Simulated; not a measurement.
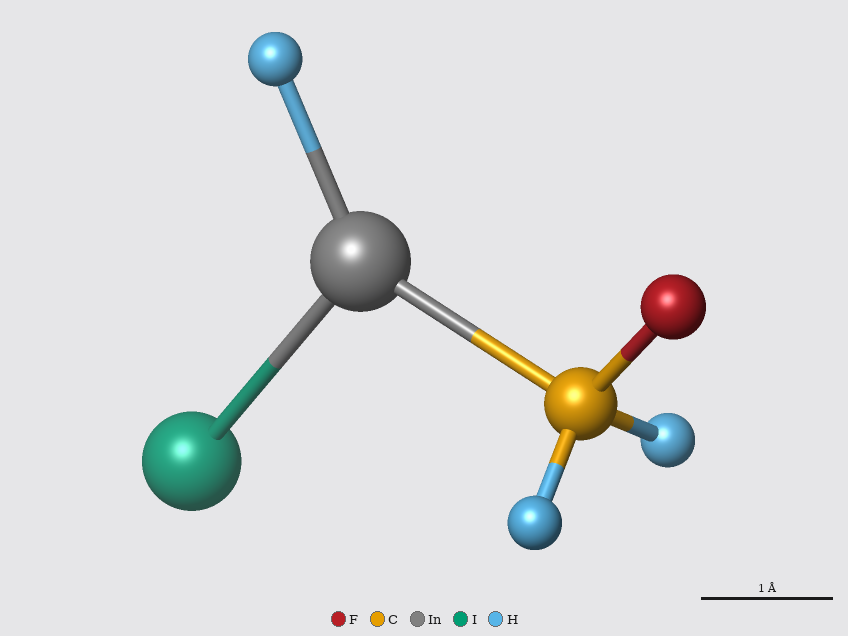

Starting geometry of the run.

The calculation was set up as follows.

```yaml
crystal:
  periodic: [false, false, false]
  atoms:
    - {symbol: F, position_ang: [1.158548, 1.201066, 1.326127]}
    - {symbol: C, position_ang: [-0.004537, 0.596163, 0.879536]}
    - {symbol: In, position_ang: [0.317241, -0.550697, -0.932027]}
    - {symbol: I, position_ang: [-1.996270, -1.673638, -1.700031]}
    - {symbol: H, position_ang: [-0.754352, 1.369755, 0.691609]}
    - {symbol: H, position_ang: [-0.382839, -0.063811, 1.665135]}
    - {symbol: H, position_ang: [1.662208, -0.878838, -1.930349]}
basis:
  gaussian: {orbitals: def2-SVP}
hamiltonian: {xc: {name: PBE}, dispersion: d3bj}
md: {timestep: 0.5 fs, n_steps: 20, ensemble: nve, temperature: 1000, initial_velocities: maxwell_boltzmann, seed: 272}
```

It was started with:

```sh
dft run in.yaml --threads 2 --pin off --events-out ev --progress --plain --max-ram 4352MiB
```

Result (its end):

```
mean field -17070.10991923 eV, -627.3149689955 hartree, gradient 2.2e-5 eV, S^2 0.000000; 1 other end points of the search recorded, 0 dependent functions left out
the calculation of the forces begins
reference -17070.10996099 eV, -627.3149705301 hartree; 32, 32 occupied and 63, 63 virtual orbitals, 1112 factors
md step    20: t =    10.00 fs  T =   385.1 K  F+E_penalty+E_count = -17070.25044652 eV  E_kin = 0.248900 eV  conserved = -17070.00154656 eV  (27 SCF iters)
Total energy: -17070.25048828 eV, -627.3201348128 hartree
Atom 0 at     1.167602     1.171226     1.286922 Å, force    -0.952607    -1.260997     0.234625 eV/Å
Atom 1 at    -0.029257     0.512180     0.810678 Å, force     1.466206     0.652733     1.711307 eV/Å
Atom 2 at     0.318506    -0.532767    -0.917501 Å, force     0.880610    -1.380028    -1.621120 eV/Å
Atom 3 at    -1.995057    -1.675057    -1.698201 Å, force    -0.350128    -0.093958    -0.109233 eV/Å
Atom 4 at    -0.609665     1.344397     0.532047 Å, force    -1.713208     1.461736    -0.611168 eV/Å
Atom 5 at    -0.648664    -0.107362     1.521712 Å, force     0.840682     0.360758     0.213803 eV/Å
Atom 6 at     1.610360    -1.110467    -1.952981 Å, force    -0.171556     0.259756     0.181787 eV/Å
Dipole moment:     0.153793     0.204306     0.148664 e Å
```

Self-consistency was reached.

The run behind this (7 atoms in its input) took 32 s (wall time) on 2 threads of Arm Neoverse V2. The host was shared with other jobs. The program was a development build.
